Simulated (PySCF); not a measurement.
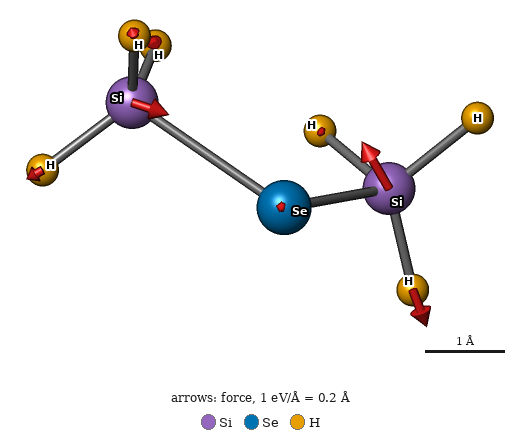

Starting geometry of Si$_{2}$H$_{6}$Se with the computed forces as red arrows. The picture is a ball-and-stick view, seen at a tilt.

The start comes from GFN2-xTB. Its atoms were then displaced at random by about 0.03 Å.

Theory: PBE0-D3(BJ)/def2-SVP geometry optimisation, gas phase (PySCF). 

Is this structure relaxed? If not, where do the atoms go?

Answer. It isn't relaxed: the largest force vector, on a Si atom, is 3.73 eV/Å. The final displacements have little in common with the starting forces (cosine between the two patterns 0.01). The atom that moves furthest after the best rigid fit is the Se atom (1.07 Å). By element the largest moves are Se 1.07 Å, H 0.97 Å, Si 0.21 Å. Some distances before and after: H–Si 1.374 → 1.490 Å, Se–Si 2.380 → 2.287 Å, H–Si 1.430 → 1.490 Å, H–Si 1.455 → 1.494 Å. Bond angles that change, for instance: Si–Se–Si 107.6° → 95.3°, Se–Si–H 101.6° → 111.0°, H–Si–H 118.7° → 110.2°. Among other motions, groups turn about Se–Si by about 60°, Se–Si by about 45°. The energy falls by 0.550 eV in 33 geometry steps.

Timing: the PBE0-D3(BJ)/def2-SVP geometry optimisation behind this (9 atoms in its input) took 1.9 min (wall time) on one thread of Arm Neoverse V1, with a peak memory of 0.45 GiB. The host was shared, so the time is rough.
